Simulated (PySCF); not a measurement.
## NMR shielding calculation of BSi₂H₆BrO₃

BSi₂H₆BrO₃, SMILES OB(O)[SiH2]O[SiH2]Br, computed with GIAO CAM-B3LYP/pcSseg-1 NMR shielding, non-relativistic, IEF-PCM dimethylsulfoxide (PySCF 2.14.0).

The geometry comes from this level: GFN2-xTB. Figures and captions count atoms from 1; the log counts them from 0 in places.

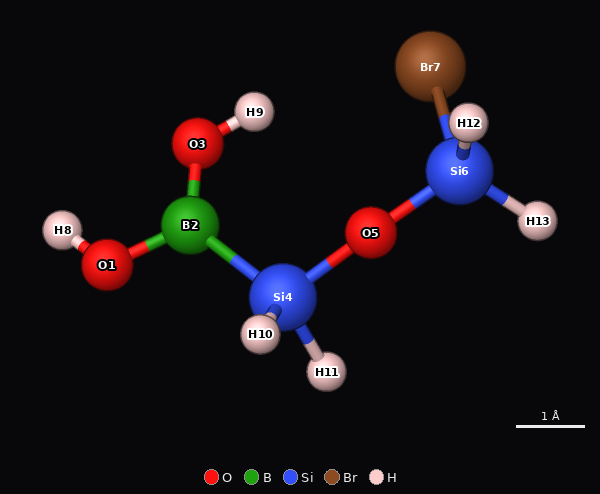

Figure 1. The structure as given in the input (ball-and-stick view, seen at a tilt; atoms are numbered from 1 in the order of the input). Bond lengths as drawn: Br–Si 2.21 Å, B–O 1.35 Å, B–Si 1.98 Å, H–O 0.96 Å, H–Si 1.45 to 1.47 Å and O–Si 1.59 to 1.66 Å.

### Input file
```
{"job": {"xc": "CAM-B3LYP", "basis": "pcSseg-1", "solvent": "dimethylsulfoxide", "kind": "nmr", "pop": false}, "charge": 0, "multiplicity": 1}
O     -3.050122    -0.272271     0.066872
B     -1.743313     0.044860    -0.098718
O     -1.480407     1.329155    -0.434953
Si    -0.500490    -1.465316     0.176132
O      1.048017    -0.911668     0.403951
Si     2.486999    -0.269231     0.179828
Br     2.114937     1.684347    -0.794738
H     -3.655108     0.459977    -0.077773
H     -0.584268     1.630565    -0.587359
H     -0.652667    -2.285728     1.384181
H     -0.331919    -2.408482    -0.944130
H      3.065508     0.031359     1.474060
H      3.278444    -1.032510    -0.765081
```

The first line tells a small driver script what to run in PySCF; the rest is the geometry in Å.

Hardware: 1 CPU thread, shared host.

Launch command:
```bash
OMP_NUM_THREADS=1 python <driver script> task.json out
```

### Log
```
coarse grid: 55712 points
cycle   1  E = -3407.0140032113  dE = -2.450e-01  |g| = 1.339e+00  |ddm| = 3.339e+00
cycle   2  E = -3406.8793960248  dE =  1.346e-01  |g| = 1.521e+00  |ddm| = 1.573e+00
cycle   3  E = -3407.2507829199  dE = -3.714e-01  |g| = 1.837e-01  |ddm| = 1.008e+00
cycle   4  E = -3407.2556733220  dE = -4.890e-03  |g| = 6.109e-02  |ddm| = 1.422e-01
cycle   5  E = -3407.2562200086  dE = -5.467e-04  |g| = 1.872e-02  |ddm| = 4.342e-02
cycle   6  E = -3407.2562762242  dE = -5.622e-05  |g| = 2.675e-03  |ddm| = 1.316e-02
cycle   7  E = -3407.2562777953  dE = -1.571e-06  |g| = 6.178e-04  |ddm| = 4.074e-03
final grid: 113992 points
cycle   8  E = -3407.2563074073  dE = -7.753e-08  |g| = 6.115e-04  |ddm| = 1.374e-03
cycle   9  E = -3407.2563073937  dE =  1.355e-08  |g| = 7.019e-04  |ddm| = 8.140e-04
cycle  10  E = -3407.2563074612  dE = -6.745e-08  |g| = 7.961e-05  |ddm| = 3.595e-04
cycle  11  E = -3407.2563074622  dE = -9.895e-10  |g| = 1.348e-05  |ddm| = 6.245e-05
```

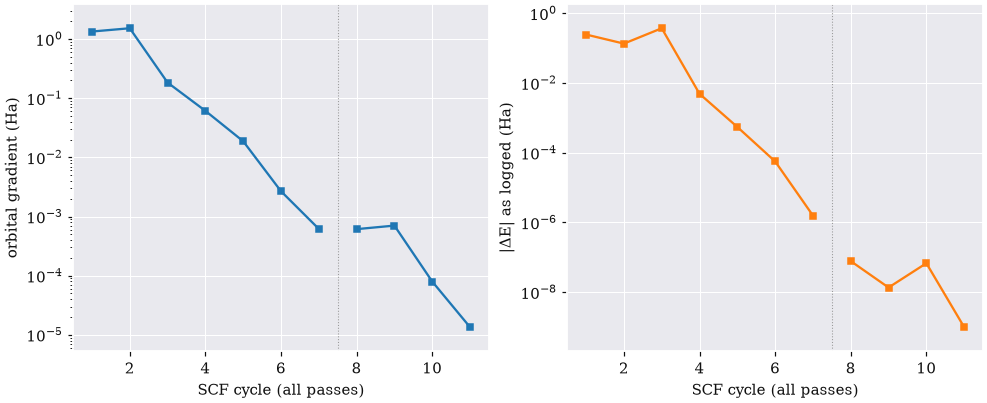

Figure 2. Convergence of the self-consistent field: orbital gradient and size of the energy change against the SCF cycle. The dotted line marks the change from a coarse to the final integration grid. The first 7 cycles use a coarse grid, the final grid takes over at cycle 8, and the field converges after 11 cycles in all.

```
converged SCF energy = -3407.2563074622

GIAO shielding tensors (ppm)
atom      isotropic    diamagn.    paramagn.     s11        s22        s33       span
  0 O      197.662     386.876    -189.214     68.320    242.686    281.980    213.659
  1 B       69.843     198.525    -128.682     53.726     59.599     96.204     42.477
  2 O      182.327     393.060    -210.733     32.503    245.537    268.941    236.438
  3 Si     377.697     879.478    -501.781    309.710    359.902    463.481    153.771
  4 O      296.685     400.982    -104.297    225.332    291.318    373.405    148.073
  5 Si     367.128     879.337    -512.209    345.221    348.348    407.814     62.593
  6 Br    2575.260    3129.170    -553.910   2139.688   2699.365   2886.727    747.039
  7 H       26.304      29.606      -3.302     20.922     22.049     35.940     15.018
  8 H       24.978      34.648      -9.671     16.213     20.959     37.762     21.548
  9 H       26.641      28.866      -2.225     22.509     25.716     31.699      9.190
 10 H       26.532      29.191      -2.660     22.734     25.555     31.306      8.572
 11 H       26.224      28.372      -2.148     21.567     24.530     32.576     11.009
 12 H       26.148      27.994      -1.845     21.505     24.483     32.457     10.952
```

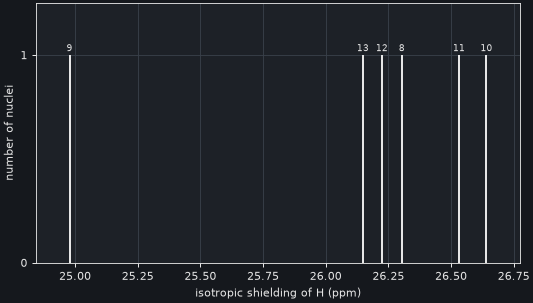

Figure 3. Isotropic shieldings of the hydrogen nuclei in this fixed geometry, labelled by atom number; shielding grows to the right, so chemical shift grows to the left. The least shielded is H9 (25.0 ppm), the most shielded H10 (26.6 ppm).

### Key numbers

```tsv
quantity	value
outcome	converged
total energy	−3407.256307 hartree
HOMO	−9.48 eV
LUMO	0.88 eV
dipole moment	0.39 D
isotropic shielding, O	182.3 to 296.7 ppm
isotropic shielding, B	69.8 ppm
isotropic shielding, Si	367.1 to 377.7 ppm
isotropic shielding, Br	2575.3 ppm
isotropic shielding, H	25.0 to 26.6 ppm
wall time	28 s
peak memory	1.1 GiB
```

### Remarks

Spin–orbit coupling is left out, which matters for the heavy atoms.

Hardware used: one thread of Intel Xeon 6975P-C. The machine was shared with other jobs.
